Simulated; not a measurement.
# Ca on Pt(100): change of the work function, part 2 of 4

How does Ca on the hollow site change the work function of Pt(100) as the layer fills?

Plane-wave DFT, PBE, built-in PAW.

So far, work function, upper face (eV): step 2 (the clean slab) 5.66.

## 3. The covered slab, k-mesh 4×4×1, coverage 0.111 ML

System of this step: Ca/Pt(100). The cell holds 37 atoms: 36 Pt and 1 Ca. Its edges and angles: a = 8.316 Å, b = 8.316 Å, c = 26.485 Å, α = 90.0°, β = 90.0°, γ = 90.0°. Vacuum lies along c.

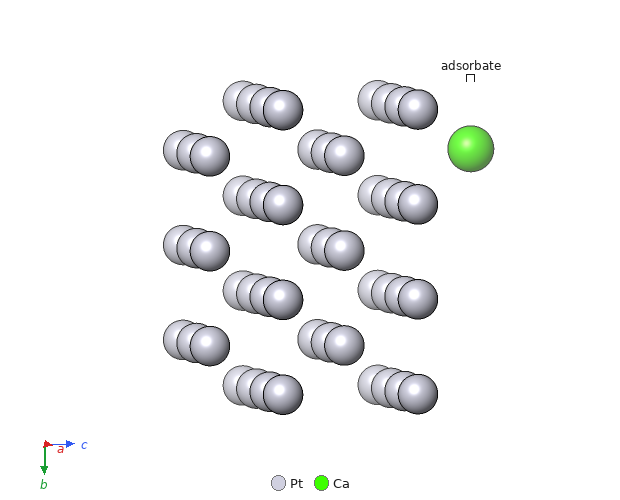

The cell of this step (platinum light grey, calcium green). Some periodic images of atoms are drawn too.

The clean slab as it ended is repeated in the plane and the adsorbate is set on one face; the cell's size fixes the coverage, and the k-mesh shrinks with it to keep the sampling density about even. Adsorbate and upper layers relax, since the dipole depends on the height.

The input, input.yaml:

```yaml
crystal:
  lattice:
    - [8.3155757469, 0.0, 0.0]
    - [0.0, 8.3155757469, 0.0]
    - [0.0, 0.0, 26.485182896]
  atoms:
    - { symbol: Pt, position: [0.1666666667, 0.1666666667, 0.339812643] }
    - { symbol: Pt, position: [0.0, 0.0, 0.4138162852] }
    - { symbol: Pt, position: [0.1666666667, 0.1666666667, 0.4895211899] }
    - { symbol: Pt, position: [0.0, 0.0, 0.5640321207] }
    - { symbol: Pt, position: [0.1666666667, 0.5, 0.339812643] }
    - { symbol: Pt, position: [0.0, 0.3333333333, 0.4138162852] }
    - { symbol: Pt, position: [0.1666666667, 0.5, 0.4895211899] }
    - { symbol: Pt, position: [0.0, 0.3333333333, 0.5640321207] }
    - { symbol: Pt, position: [0.1666666667, 0.8333333333, 0.339812643] }
    - { symbol: Pt, position: [0.0, 0.6666666667, 0.4138162852] }
    - { symbol: Pt, position: [0.1666666667, 0.8333333333, 0.4895211899] }
    - { symbol: Pt, position: [0.0, 0.6666666667, 0.5640321207] }
    - { symbol: Pt, position: [0.5, 0.1666666667, 0.339812643] }
    - { symbol: Pt, position: [0.3333333333, 0.0, 0.4138162852] }
    - { symbol: Pt, position: [0.5, 0.1666666667, 0.4895211899] }
    - { symbol: Pt, position: [0.3333333333, 0.0, 0.5640321207] }
    - { symbol: Pt, position: [0.5, 0.5, 0.339812643] }
    - { symbol: Pt, position: [0.3333333333, 0.3333333333, 0.4138162852] }
    - { symbol: Pt, position: [0.5, 0.5, 0.4895211899] }
    - { symbol: Pt, position: [0.3333333333, 0.3333333333, 0.5640321207] }
    - { symbol: Pt, position: [0.5, 0.8333333333, 0.339812643] }
    - { symbol: Pt, position: [0.3333333333, 0.6666666667, 0.4138162852] }
    - { symbol: Pt, position: [0.5, 0.8333333333, 0.4895211899] }
    - { symbol: Pt, position: [0.3333333333, 0.6666666667, 0.5640321207] }
    - { symbol: Pt, position: [0.8333333333, 0.1666666667, 0.339812643] }
    - { symbol: Pt, position: [0.6666666667, 0.0, 0.4138162852] }
    - { symbol: Pt, position: [0.8333333333, 0.1666666667, 0.4895211899] }
    - { symbol: Pt, position: [0.6666666667, 0.0, 0.5640321207] }
    - { symbol: Pt, position: [0.8333333333, 0.5, 0.339812643] }
    - { symbol: Pt, position: [0.6666666667, 0.3333333333, 0.4138162852] }
    - { symbol: Pt, position: [0.8333333333, 0.5, 0.4895211899] }
    - { symbol: Pt, position: [0.6666666667, 0.3333333333, 0.5640321207] }
    - { symbol: Pt, position: [0.8333333333, 0.8333333333, 0.339812643] }
    - { symbol: Pt, position: [0.6666666667, 0.6666666667, 0.4138162852] }
    - { symbol: Pt, position: [0.8333333333, 0.8333333333, 0.4895211899] }
    - { symbol: Pt, position: [0.6666666667, 0.6666666667, 0.5640321207] }
    - { symbol: Ca, position: [0.1666666667, 0.1666666667, 0.660187357] }
kpoints:
  mp_grid: { grid: [4, 4, 1] }
hamiltonian:
  xc: pbe
scf:
  occupations: { method: fermi_dirac, width: 0.1 }
  convergence: { dr2_threshold: 1.0e-08 }
efield:
  axis: 3
  dipole_correction: true
  ramp_position: 0.97
  ramp_width: 0.06
relax:
  f_tol: 0.02
  max_steps: 60
  constraints:
    - { sites: [0, 1, 4, 5, 8, 9, 12, 13, 16, 17, 20, 21, 24, 25, 28, 29, 32, 33] }
output:
  write_potential: true
  write_density: true
  volumetric_format: npy
```

On the command line:

```
$ dft run input.yaml --threads 4 --pin off --max-ram 16384MiB --backend cpu --events-out ev --progress --plain --runs-dir out
```

Numbers of over 12 decimals in the logs are rounded to 6 here.

What it wrote:

```text
[...]
Crystal: 37 atoms, lattice volume = 1831.419 Å³
Basis set: ecut = 420 eV, 35825 PW (Γ), exchange–correlation on 120×120×360 points (8 copies of the dense FFT grid, shifted against one another)
Bands: 395, of which v1, the nominal top of the filled ones, is band 329 counted from 1 (328 counted from 0)
Symmetry: 8 space group operations
[...]
k-points: 6 of 16
[...]
SCF iter   1: F=—  HF=-452633.427528 eV  |F-HF|=—  |Δ(HF+E_count)|=         —  Δρ=8.70e-3  dr2=1.57e1  ethr=1.77e-3  p=0.801 e·Å  D=7.91e-2 V/Å  ΔV_dip=-2.10 eV  dr2_dipole=4.53e0  V_vac-E_F(+/−)=3.03/5.12 eV  ⟨swp⟩=7.8  Hψ=10290  notcnv=0  defer=98
[...]
SCF iter  13: F=-452633.092434 eV  HF=-452633.092434 eV  |F-HF|=1.62e-8  |Δ(HF+E_count)|=   8.27e-8  Δρ=2.88e-7  dr2=4.35e-9  ethr=1.52e-12  p=1.179 e·Å  D=1.16e-1 V/Å  ΔV_dip=-3.09 eV  dr2_dipole=3.00e-13  V_vac-E_F(+/−)=2.58/5.66 eV  ⟨swp⟩=9.0  Hψ=14669  notcnv=0
SCF 1 converged in 13 iterations: F = -452633.092434 eV  dr2 = 4.35e-9
[...]
relax step   1: F+E_penalty+E_count = -452633.09243422 eV  Δ(F+E_penalty+E_count) = +0.000e0 eV  max|allowed force component| = 2.356e0 eV/Å  Δτ_max = 0.0000 Å  (13 SCF iters, accepted)
[...]
SCF iter  12: F=-452633.580744 eV  HF=-452633.580744 eV  |F-HF|=1.62e-8  |Δ(HF+E_count)|=   2.83e-8  Δρ=2.39e-7  dr2=2.25e-9  ethr=1.52e-12  p=1.101 e·Å  D=1.09e-1 V/Å  ΔV_dip=-2.88 eV  dr2_dipole=4.12e-13  V_vac-E_F(+/−)=2.78/5.67 eV  ⟨swp⟩=9.0  Hψ=14700  notcnv=0
SCF 2 converged in 12 iterations: F = -452633.580744 eV  dr2 = 2.25e-9
relax step   2: F+E_penalty+E_count = -452633.58074410 eV  Δ(F+E_penalty+E_count) = -4.883e-1 eV  max|allowed force component| = 1.606e0 eV/Å  Δτ_max = 0.1965 Å  (12 SCF iters, accepted)
SCF iter   1: F=—  HF=-452633.823047 eV  |F-HF|=—  |Δ(HF+E_count)|=         —  Δρ=2.76e-3  dr2=7.69e-1  ethr=1.50e-3  p=1.101 e·Å  D=1.09e-1 V/Å  ΔV_dip=-2.88 eV  dr2_dipole=2.13e-1  V_vac-E_F(+/−)=2.80/5.68 eV  ⟨swp⟩=9.0  Hψ=7893  notcnv=0  defer=17
[...]
SCF iter  12: F=-452633.794864 eV  HF=-452633.794864 eV  |F-HF|=2.47e-8  |Δ(HF+E_count)|=   7.79e-8  Δρ=3.06e-7  dr2=5.38e-9  ethr=1.52e-12  p=0.978 e·Å  D=9.66e-2 V/Å  ΔV_dip=-2.56 eV  dr2_dipole=3.79e-10  V_vac-E_F(+/−)=3.11/5.67 eV  ⟨swp⟩=9.2  Hψ=15052  notcnv=0
SCF 3 converged in 12 iterations: F = -452633.794864 eV  dr2 = 5.38e-9
relax step   3: F+E_penalty+E_count = -452633.79486353 eV  Δ(F+E_penalty+E_count) = -2.141e-1 eV  max|allowed force component| = 3.152e-1 eV/Å  Δτ_max = 0.1949 Å  (12 SCF iters, accepted)
[...]
relax step   4: F+E_penalty+E_count = -452633.81197411 eV  Δ(F+E_penalty+E_count) = -1.711e-2 eV  max|allowed force component| = 9.490e-2 eV/Å  Δτ_max = 0.0919 Å  (12 SCF iters, accepted)
SCF iter   1: F=—  HF=-452633.815700 eV  |F-HF|=—  |Δ(HF+E_count)|=         —  Δρ=5.30e-4  dr2=7.42e-3  ethr=8.57e-6  p=0.931 e·Å  D=9.20e-2 V/Å  ΔV_dip=-2.44 eV  dr2_dipole=1.46e-4  V_vac-E_F(+/−)=3.23/5.67 eV  ⟨swp⟩=6.0  Hψ=6057  notcnv=0  defer=93
[...]
SCF iter  10: F=-452633.813613 eV  HF=-452633.813613 eV  |F-HF|=2.11e-8  |Δ(HF+E_count)|=   4.73e-8  Δρ=3.09e-7  dr2=6.44e-9  ethr=1.52e-12  p=0.938 e·Å  D=9.27e-2 V/Å  ΔV_dip=-2.45 eV  dr2_dipole=3.26e-10  V_vac-E_F(+/−)=3.21/5.67 eV  ⟨swp⟩=8.8  Hψ=14061  notcnv=0
SCF 5 converged in 10 iterations: F = -452633.813613 eV  dr2 = 6.44e-9
[...]
relax step   5: F+E_penalty+E_count = -452633.81361318 eV  Δ(F+E_penalty+E_count) = -1.639e-3 eV  max|allowed force component| = 6.242e-3 eV/Å  Δτ_max = 0.0187 Å  (10 SCF iters, accepted)
NSCF: frozen V_eff on 6 k-points
[...]
SCF converged after 10 iterations
Free energy (F): -452633.813613 eV
[...]
Internal energy: -452631.796992 eV  (E = F + TS)
E sigma→0 (E₀):  -452632.805303 eV
Entropy (-TS):   -2.016621 eV (-54.503 meV/atom)
Fermi energy:    3.937110 eV
Dipole field:    D = 0.092655 V/Å  (p = 0.937768 e·Å, saw-weighted, corrected)
Work function:   Φ+ = 3.2149 eV   Φ− = 5.6689 eV
[...]
--- Forces (eV/Å), atoms counted from 1 ---
  atom   1  Pt     0.00000000     0.00000000    -0.06836277
  atom   2  Pt     0.03570383     0.03570383     0.17970151
  atom   3  Pt     0.00000000     0.00000000    -0.00022251
  atom   4  Pt     0.00039857     0.00039857     0.00137146
  atom   5  Pt     0.00000000     0.00903046    -0.08128510
  atom   6  Pt     0.03570383    -0.03570383     0.17970151
  atom   7  Pt     0.00000000     0.00070744    -0.00561441
  atom   8  Pt     0.00039857    -0.00039857     0.00137146
  atom   9  Pt     0.00000000    -0.00903046    -0.08128510
  atom  10  Pt     0.01057530     0.00000000     0.08799670
  atom  11  Pt     0.00000000    -0.00070744    -0.00561441
  atom  12  Pt    -0.00044112     0.00000000    -0.00444016
  atom  13  Pt     0.00903046     0.00000000    -0.08128510
  atom  14  Pt    -0.03570383     0.03570383     0.17970151
  atom  15  Pt     0.00070744     0.00000000    -0.00561441
  atom  16  Pt    -0.00039857     0.00039857     0.00137146
  atom  17  Pt     0.01611204     0.01611204    -0.10088153
  atom  18  Pt    -0.03570383    -0.03570383     0.17970151
  atom  19  Pt     0.00007568     0.00007568    -0.00461426
  atom  20  Pt    -0.00039857    -0.00039857     0.00137146
  atom  21  Pt     0.01611204    -0.01611204    -0.10088153
  atom  22  Pt    -0.01057530     0.00000000     0.08799670
  atom  23  Pt     0.00007568    -0.00007568    -0.00461426
  atom  24  Pt     0.00044112     0.00000000    -0.00444016
  atom  25  Pt    -0.00903046     0.00000000    -0.08128510
  atom  26  Pt     0.00000000     0.01057530     0.08799670
  atom  27  Pt    -0.00070744     0.00000000    -0.00561441
  atom  28  Pt     0.00000000    -0.00044112    -0.00444016
  atom  29  Pt    -0.01611204     0.01611204    -0.10088153
  atom  30  Pt     0.00000000    -0.01057530     0.08799670
  atom  31  Pt    -0.00007568     0.00007568    -0.00461426
  atom  32  Pt     0.00000000     0.00044112    -0.00444016
  atom  33  Pt    -0.01611204    -0.01611204    -0.10088153
  atom  34  Pt    -0.00000000     0.00000000    -0.21760190
  atom  35  Pt    -0.00007568    -0.00007568    -0.00461426
  atom  36  Pt    -0.00000000     0.00000000    -0.00624165
  atom  37  Ca     0.00000000     0.00000000     0.00346910
  max |Σ_I F_I| component: 2.29e-5 eV/Å
--- Band table (eV; the first three rows and the last of 6) ---
  k-point 0: bands = [... 325 lower, 3.5690, 3.6021, 3.7915, 3.8272, 3.8646, 3.8646, 3.8722, 3.9145, ... 62 higher]
  k-point 1: bands = [... 325 lower, 3.8247, 3.8551, 3.8896, 3.8945, 3.8989, 3.9290, 3.9534, 3.9588, ... 62 higher]
  k-point 2: bands = [... 325 lower, 3.8603, 3.8669, 3.9090, 3.9130, 3.9301, 3.9375, 3.9458, 4.0434, ... 62 higher]
  k-point 5: bands = [... 325 lower, 3.9511, 3.9692, 3.9707, 4.0670, 4.0670, 4.0919, 4.0960, 4.3902, ... 62 higher]
--- Relaxed structure (5 steps of the walk, 5 accepted, 0 SCFs on fresh bases) ---
  F+E_penalty+E_count = -452633.81361318 eV   max|allowed force component| = 6.242e-3 eV/Å
  atoms:
    - { symbol: Pt, position: [0.166667, 0.166667, 0.339812643] }
    - { symbol: Pt, position: [1.6666659794015235e-11, 1.6666659794015235e-11, 0.4138162852] }
    - { symbol: Pt, position: [0.166667, 0.166667, 0.490824] }
    - { symbol: Pt, position: [-0.00221316, -0.00221316, 0.565931] }
    - { symbol: Pt, position: [0.166667, 0.500000, 0.339812643] }
    - { symbol: Pt, position: [1.6666659794015235e-11, 0.333333, 0.4138162852] }
    - { symbol: Pt, position: [0.166667, 0.499577, 0.489964] }
    - { symbol: Pt, position: [-0.00221316, 0.335546, 0.565931] }
    - { symbol: Pt, position: [0.166667, 0.833333, 0.339812643] }
    - { symbol: Pt, position: [1.6666659794015235e-11, 0.666667, 0.4138162852] }
    - { symbol: Pt, position: [0.166667, 0.833757, 0.489964] }
    - { symbol: Pt, position: [-0.000672109, 0.666667, 0.564405] }
    - { symbol: Pt, position: [0.500000, 0.166667, 0.339812643] }
    - { symbol: Pt, position: [0.333333, 1.6666659794015235e-11, 0.4138162852] }
    - { symbol: Pt, position: [0.499577, 0.166667, 0.489964] }
    - { symbol: Pt, position: [0.335546, -0.00221316, 0.565931] }
    - { symbol: Pt, position: [0.500000, 0.500000, 0.339812643] }
    - { symbol: Pt, position: [0.333333, 0.333333, 0.4138162852] }
    - { symbol: Pt, position: [0.500271, 0.500271, 0.489368] }
    - { symbol: Pt, position: [0.335546, 0.335546, 0.565931] }
    - { symbol: Pt, position: [0.500000, 0.833333, 0.339812643] }
    - { symbol: Pt, position: [0.333333, 0.666667, 0.4138162852] }
    - { symbol: Pt, position: [0.500271, 0.833063, 0.489368] }
    - { symbol: Pt, position: [0.334005, 0.666667, 0.564405] }
    - { symbol: Pt, position: [0.833333, 0.166667, 0.339812643] }
    - { symbol: Pt, position: [0.666667, 1.6666659794015235e-11, 0.4138162852] }
    - { symbol: Pt, position: [0.833757, 0.166667, 0.489964] }
    - { symbol: Pt, position: [0.666667, -0.000672109, 0.564405] }
    - { symbol: Pt, position: [0.833333, 0.500000, 0.339812643] }
    - { symbol: Pt, position: [0.666667, 0.333333, 0.4138162852] }
    - { symbol: Pt, position: [0.833063, 0.500271, 0.489368] }
    - { symbol: Pt, position: [0.666667, 0.334005, 0.564405] }
    - { symbol: Pt, position: [0.833333, 0.833333, 0.339812643] }
    - { symbol: Pt, position: [0.666667, 0.666667, 0.4138162852] }
    - { symbol: Pt, position: [0.833063, 0.833063, 0.489368] }
    - { symbol: Pt, position: [0.666667, 0.666667, 0.564371] }
    - { symbol: Ca, position: [0.166667, 0.166667, 0.642644] }
```

Wall time 14 min (4 threads of Arm Neoverse V2, shared host); peak memory 12 GiB; 54 min of CPU time.

Step by step:

```csv
step,energy less that of the first step (eV),largest force component (eV/Å)
1,0.0000,2.3561
2,-0.4883,1.6059
3,-0.7024,0.3152
4,-0.7195,0.0949
5,-0.7212,0.0062
```

The run keeps the 8 symmetry operations that it works with, so distortions that break them were not tested.

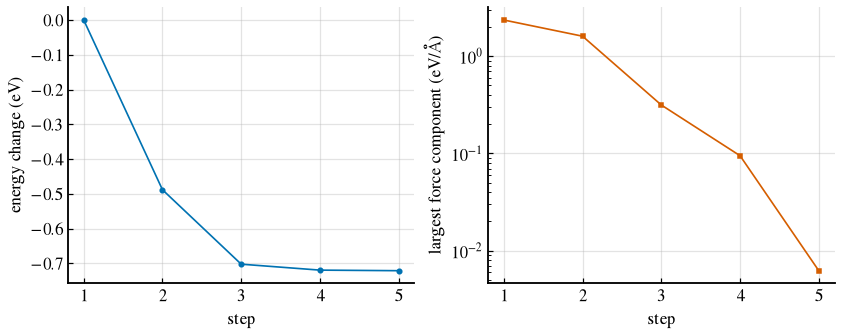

Energy and largest force along the relaxation.

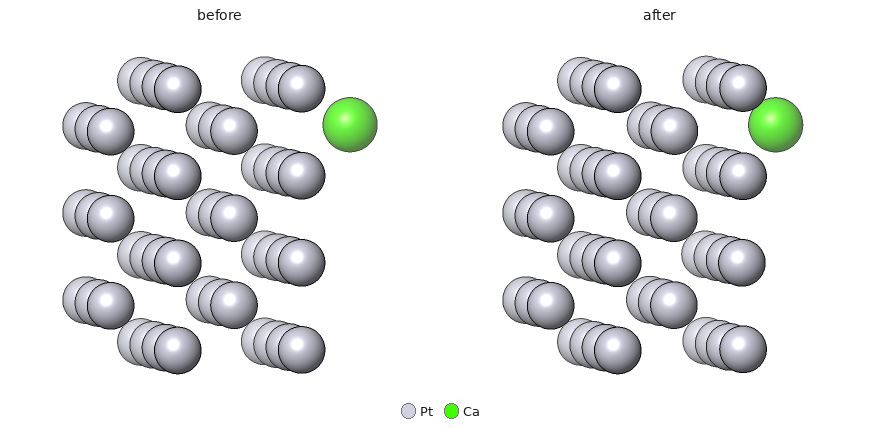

The structure before and after the relaxation, drawn at the same scale.

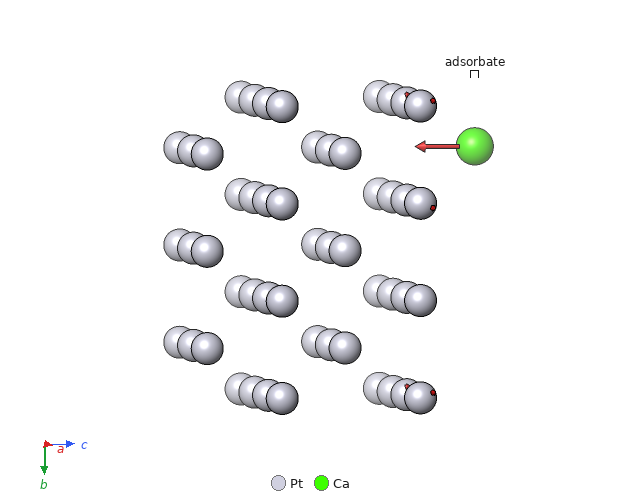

Displacements in the relaxation, exaggerated; the longest in the cell stands for 0.46 Å. Some periodic images of atoms are drawn too.

The atoms that moved most (Å):

```csv
atom,dx,dy,dz,length
Ca37,0.000,0.000,-0.465,0.465
Pt4,-0.018,-0.018,0.050,0.057
Pt16,0.018,-0.018,0.050,0.057
Pt8,-0.018,0.018,0.050,0.057
Pt20,0.018,0.018,0.050,0.057
Pt3,0.000,0.000,0.035,0.035
Pt7,0.000,-0.004,0.012,0.012
Pt15,-0.004,0.000,0.012,0.012
```

The relaxed structure:

```xyz
37
Lattice="8.3156 0.0000 0.0000 0.0000 8.3156 0.0000 0.0000 0.0000 26.4852" Properties=species:S:1:pos:R:3
Pt    1.3859    1.3859    9.0000
Pt    0.0000    0.0000   10.9600
Pt    1.3859    1.3859   12.9996
Pt   -0.0184   -0.0184   14.9888
Pt    1.3859    4.1578    9.0000
Pt    0.0000    2.7719   10.9600
Pt    1.3859    4.1543   12.9768
Pt   -0.0184    2.7903   14.9888
Pt    1.3859    6.9296    9.0000
Pt    0.0000    5.5437   10.9600
Pt    1.3859    6.9332   12.9768
Pt   -0.0056    5.5437   14.9484
Pt    4.1578    1.3859    9.0000
Pt    2.7719    0.0000   10.9600
Pt    4.1543    1.3859   12.9768
Pt    2.7903   -0.0184   14.9888
Pt    4.1578    4.1578    9.0000
Pt    2.7719    2.7719   10.9600
Pt    4.1600    4.1600   12.9610
Pt    2.7903    2.7903   14.9888
Pt    4.1578    6.9296    9.0000
Pt    2.7719    5.5437   10.9600
Pt    4.1600    6.9274   12.9610
Pt    2.7774    5.5437   14.9484
Pt    6.9296    1.3859    9.0000
Pt    5.5437    0.0000   10.9600
Pt    6.9332    1.3859   12.9768
Pt    5.5437   -0.0056   14.9484
Pt    6.9296    4.1578    9.0000
Pt    5.5437    2.7719   10.9600
Pt    6.9274    4.1600   12.9610
Pt    5.5437    2.7774   14.9484
Pt    6.9296    6.9296    9.0000
Pt    5.5437    5.5437   10.9600
Pt    6.9274    6.9274   12.9610
Pt    5.5437    5.5437   14.9475
Ca    1.3859    1.3859   17.0206
```

Numbers from this step:

```yaml
energy_at_zero_smearing: -452632.8053 eV
work_function_upper_face: 3.215 eV
work_function_lower_face: 5.669 eV
dipole_along_the_normal: 0.9378 e·Å
step_between_the_vacuum_levels: -2.454 eV
```

Running mean over 1.96 Å of the planar mean; the ramp of the sawtooth is left out. The electron's electrostatic potential energy less the Fermi level by z:

```csv
z (Å),electron's electrostatic potential energy less the Fermi level (eV)
4,5.67
5,5.67
6,5.63
7,4.96
8,-3.02
9,-11.3
10,-12.0
11,-12.1
12,-11.6
13,-12.0
14,-11.6
15,-11.2
16,-3.56
17,2.52
18,2.82
19,3.18
20,3.21
21,3.21
22,3.21
23,3.21
```

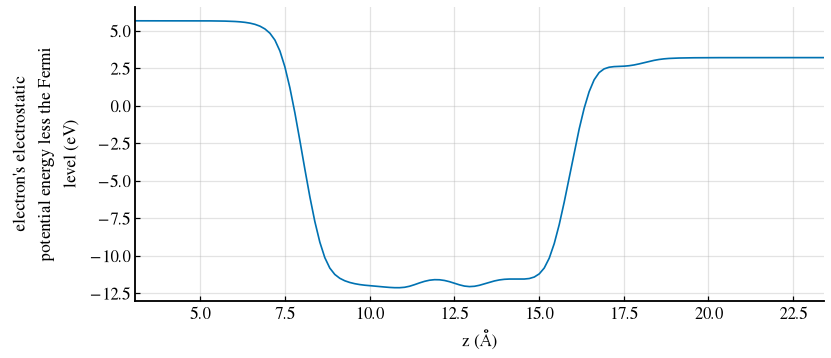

Electron's electrostatic potential energy less the Fermi level against z.

The relaxation took 5 steps and lowered the energy by 0.72 eV; the largest force on the free atoms ends at 0.0062 eV/Å.

The covered face has 3.21 eV, -2.44 eV against the clean one; the bare back face has moved by +0.02 eV, a measure of how thin the slab is.

(Part 2 of 4 ends here.)

[Logs are printed without paths, hosts, clocks, repeated set-up lines and the standing remarks that a program may print on its own settings, such as how far it seeks lower states.]

[Hosts, paths, dates, database ids (printed as entryN), source tags and the programs' standing remarks are cut or masked in the printed files.]

[Maps of the electrostatic potential energy from the program leave out the sawtooth potential of an applied field or a dipole correction, so their vacuum need not be flat; planar profiles and work functions include it.]
